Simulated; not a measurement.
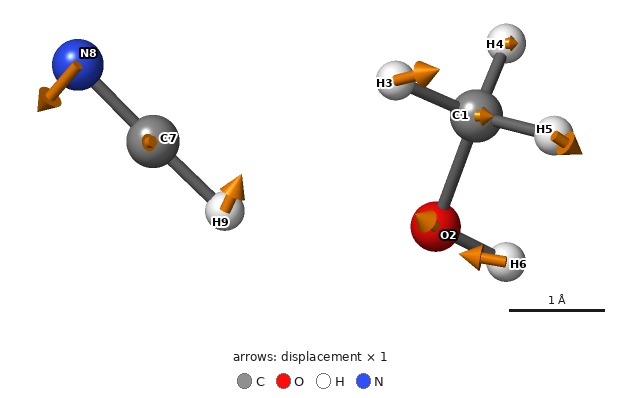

This is a relaxation of C2H5NO (coarse preliminary run). The starting structure is drawn; orange arrows show the displacements, at their true length. The two geometries are superimposed by the best rigid fit.

A ball-and-stick model, seen at a tilt.

All numbers below come from an electronic-structure code, RKS PBE-D4/def2-SVP. Settings: force threshold 0.03 eV/Å; at most 250 steps.

Describe the change and its energy.

Answer. After 11 accepted moves (13 points after the start) the energy has fallen by 0.193 eV. The largest force component goes from 2.8 to 0.0099 eV/Å. The line search rejected the trial steps at points 2, 7 of the run, counted from 0. The largest move after the best rigid fit is that of N8, 0.76 Å. Largest moves by element: N 0.76 Å, H 0.58 Å, O 0.34 Å, C 0.20 Å. Some distances before and after: C7–H9 1.061 → 1.106 Å, C7–N8 1.139 → 1.168 Å, C1–H3 1.090 → 1.108 Å, O2–H6 0.963 → 0.974 Å. Cost: 10 s on 4 threads of Arm Neoverse V1, on a shared host.

Limits of the set-up: the start holds two separate molecules, 2.2 Å apart at their closest, whose relative position is a soft coordinate.
